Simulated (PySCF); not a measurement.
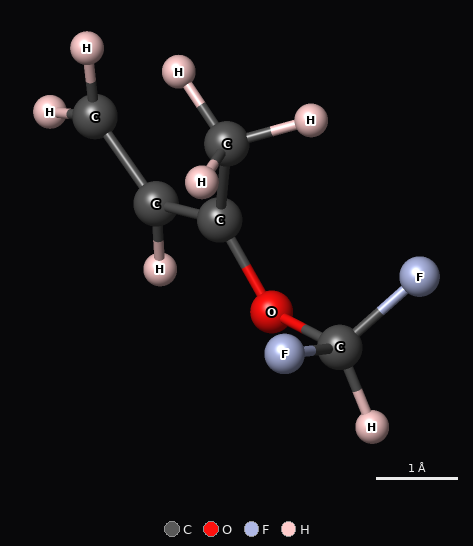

*The structure (ball-and-stick view, seen at a tilt).*

**C5H7F2O (charge +1): spin–spin coupling calculation**

The run: spin–spin coupling calculation of C5H7F2O, charge +1, SMILES C=C[C+](C)OC(F)F. Method and program: B3LYP/6-31G* H:pcJ-1 F:pcJ-1 indirect spin-spin coupling, non-relativistic, gas phase (PySCF 2.14.0).

The geometry comes from this level: GFN2-xTB.

### Input file
```
{"job": {"xc": "B3LYP", "basis": {"default": "6-31G*", "H": "pcJ-1", "F": "pcJ-1"}, "nuclei": ["H", "F", "P", "Si", "B"], "kind": "j"}, "charge": 1, "multiplicity": 1}
C     -2.190652    -0.472421     1.288804
C     -0.901022    -0.789572     1.080609
C     -0.024719    -0.147186     0.147610
C     -0.400710     0.961931    -0.714083
O      1.174741    -0.671257     0.149545
C      2.221815    -0.232841    -0.670528
F      2.477074     1.053198    -0.431650
F      1.870665    -0.342687    -1.951522
H     -2.711277     0.315015     0.766360
H     -2.771445    -1.020255     2.015185
H     -0.444801    -1.595466     1.642762
H     -1.434560     1.262932    -0.585570
H     -0.226405     0.710731    -1.767953
H      0.250501     1.827107    -0.535711
H      3.106381    -0.851240    -0.455770
```

The first line tells a small driver script what to run in PySCF; the rest is the geometry in Å.

Hardware: 1 CPU thread, shared host.

Run as:
```bash
OMP_NUM_THREADS=1 python <driver script> task.json out
```

### Output
```
coarse grid: 13032 points
cycle   1  E = -469.2346130451  dE =  1.520e+00  |g| = 9.237e-01  |ddm| = 3.397e+00
cycle   2  E = -469.0438122794  dE =  1.908e-01  |g| = 1.414e+00  |ddm| = 1.335e+00
cycle   3  E = -469.3853895288  dE = -3.416e-01  |g| = 1.324e-01  |ddm| = 8.340e-01
cycle   4  E = -469.3880538888  dE = -2.664e-03  |g| = 8.437e-02  |ddm| = 1.744e-01
cycle   5  E = -469.3898983925  dE = -1.845e-03  |g| = 2.348e-02  |ddm| = 8.383e-02
cycle   6  E = -469.3900216802  dE = -1.233e-04  |g| = 4.973e-03  |ddm| = 2.061e-02
cycle   7  E = -469.3900256485  dE = -3.968e-06  |g| = 2.429e-03  |ddm| = 4.319e-03
final grid: 128064 points
cycle   8  E = -469.3592388669  dE = -1.066e-04  |g| = 7.431e-03  |ddm| = 2.393e-02
cycle   9  E = -469.3592253140  dE =  1.355e-05  |g| = 1.118e-02  |ddm| = 1.255e-02
cycle  10  E = -469.3592504821  dE = -2.517e-05  |g| = 1.701e-03  |ddm| = 7.886e-03
cycle  11  E = -469.3592510385  dE = -5.564e-07  |g| = 4.327e-04  |ddm| = 1.412e-03
cycle  12  E = -469.3592510615  dE = -2.300e-08  |g| = 2.172e-04  |ddm| = 3.746e-04
cycle  13  E = -469.3592510703  dE = -8.860e-09  |g| = 6.209e-05  |ddm| = 1.915e-04
cycle  14  E = -469.3592510714  dE = -1.047e-09  |g| = 1.392e-05  |ddm| = 6.292e-05
cycle  15  E = -469.3592510714  dE = -3.945e-11  |g| = 2.710e-06  |ddm| = 1.160e-05
```

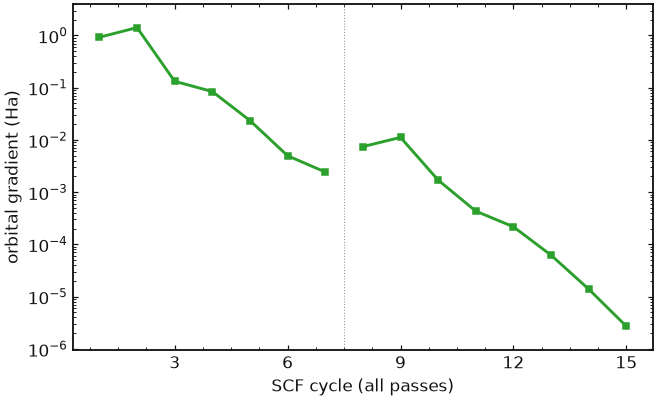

*Convergence of the self-consistent field: orbital gradient against the SCF cycle. The dotted line marks the change from a coarse to the final integration grid.*

The first 7 cycles use a coarse grid, the final grid takes over at cycle 8, and the field converges after 15 cycles in all.

```
converged SCF energy = -469.3592510714

Indirect spin-spin couplings (Hz)
  i      j    bonds     total        FC       PSO       DSO        SD
  6 F    7 F    2    116.864    27.255    22.589    -0.534    67.555
  6 F    8 H    6     -0.798    -0.520     0.372    -0.534    -0.117
  6 F    9 H    6     -0.490    -0.571     0.627    -0.805     0.259
  6 F   11 H    5      2.228     2.540     0.644    -0.994     0.038
  6 F   12 H    5     -1.167    -1.251     0.253     0.150    -0.319
  6 F   13 H    5     -1.717    -1.363    -2.653     2.061     0.238
  6 F   14 H    2     71.421    76.098    -0.556    -1.049    -3.072
  7 F    8 H    6     -0.798    -0.524     0.366    -0.527    -0.113
  7 F    9 H    6     -0.495    -0.576     0.627    -0.801     0.255
  7 F   11 H    5      2.168     2.476     0.644    -0.987     0.035
  7 F   12 H    5     -1.802    -1.448    -2.669     2.077     0.238
  7 F   13 H    5     -1.365    -1.445     0.295     0.108    -0.322
  7 F   14 H    2     71.437    76.123    -0.561    -1.048    -3.077
  8 H    9 H    2     -4.370    -3.485     2.674    -3.559         -
  8 H   10 H    3     17.554    19.079     1.637    -3.163         -
  8 H   11 H    5      0.425    -0.549    -2.262     3.236         -
  8 H   12 H    5     -2.031    -1.915     0.242    -0.358         -
  8 H   13 H    5     -2.045    -1.927     0.246    -0.364         -
  8 H   14 H    6     -0.316     0.037     0.740    -1.093         -
  9 H   10 H    3     12.641    12.976     0.184    -0.519         -
  9 H   11 H    5     -0.500    -0.108     0.576    -0.969         -
  9 H   12 H    5     -2.427    -1.972     0.815    -1.270         -
  9 H   13 H    5     -2.438    -1.984     0.814    -1.269         -
  9 H   14 H    6     -0.179     0.120     0.594    -0.894         -
 10 H   11 H    4      0.232     0.879     1.098    -1.745         -
 10 H   12 H    4      0.201     0.761     1.060    -1.620         -
 10 H   13 H    4      0.251     0.808     1.053    -1.610         -
 11 H   12 H    2    -15.688   -15.277     1.784    -2.195         -
 11 H   13 H    2    -15.931   -15.523     1.783    -2.192         -
 12 H   13 H    2    -30.633   -30.526     1.313    -1.419         -
 12 H   14 H    5     -0.479     0.001     1.316    -1.795         -
 13 H   14 H    5     -0.481    -0.003     1.313    -1.791         -
```

### Summary

```csv
quantity,value
outcome,converged
total energy,−469.359251 hartree
HOMO,−13.80 eV
LUMO,−8.63 eV
wall time,33 s
peak memory,0.87 GiB
```

Hardware used: one thread of AMD EPYC 7B13. The machine was shared with other jobs.
